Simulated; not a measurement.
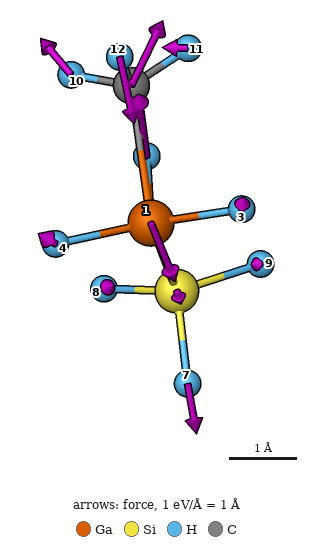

Starting geometry of CH9GaSi (started from a transition state, displaced along its imaginary mode) with the computed forces as purple arrows. The picture is a ball-and-stick view, seen from a free direction.

Level of theory: RKS PBE0-D4/def2-TZVP.

Input
```yaml
crystal:
  periodic: [false, false, false]
  atoms:
    - {symbol: Ga, position_ang: [-1.136794, -0.640163, 0.004080]}
    - {symbol: Si, position_ang: [-0.455403, 1.737418, 0.175601]}
    - {symbol: H, position_ang: [-1.628142, -0.921437, -1.434237]}
    - {symbol: H, position_ang: [-1.491441, -1.176662, 1.399851]}
    - {symbol: H, position_ang: [0.618559, -0.161296, -0.033571]}
    - {symbol: C, position_ang: [1.110974, -1.230430, -0.161546]}
    - {symbol: H, position_ang: [-1.777265, 2.330888, 0.353883]}
    - {symbol: H, position_ang: [0.408540, 2.189837, 1.330855]}
    - {symbol: H, position_ang: [0.164941, 2.358671, -1.048342]}
    - {symbol: H, position_ang: [1.717855, -1.161746, 0.722352]}
    - {symbol: H, position_ang: [1.690779, -1.037940, -1.077966]}
    - {symbol: H, position_ang: [0.777397, -2.287139, -0.230959]}
basis:
  gaussian: {orbitals: def2-TZVP}
hamiltonian: {xc: pbe0, dispersion: d4}
relax: {f_tol: 0.005, max_steps: 200}
```

Run as
```bash
dft run in.yaml --threads 4 --pin off --events-out ev --progress --plain --max-ram 9574MiB
```

Is this structure relaxed? If not, where do the atoms go?

It isn't relaxed: the largest force vector, on H5, is 1.65 eV/Å. The final displacements follow the starting forces only in part (cosine between the two patterns 0.46). H5 moves most after the best rigid fit: 1.42 Å. Largest moves by element: H 1.42 Å, Ga 0.40 Å, C 0.31 Å, Si 0.29 Å. Among the contacts that change: Si2–H5 2.191 → 3.580 Å, Ga1–H5 1.820 → 2.592 Å, Ga1–C6 2.330 → 2.987 Å, H5–C6 1.184 → 1.094 Å. Bonds break: Ga1–H5 (1.82 → 2.59 Å). Bond angles that change, for instance: H5–C6–H12 137.8° → 112.2°, H3–Ga1–H4 135.1° → 118.2°, H5–C6–H10 95.1° → 107.9°. The energy falls by 107.9 kJ/mol in 66 accepted moves (76 points after the start). The largest force component goes from 1.6 to 0.0034 eV/Å. The line search rejected the trial steps at points 4, 19, 23, 25, 26, 34, 35, 40 and more of the run, counted from 0. The forces were under the threshold at step 13 (counted from 0), but the run went on from there. Cost: 3.2 min on 4 threads of Arm Neoverse V1, on a shared host.
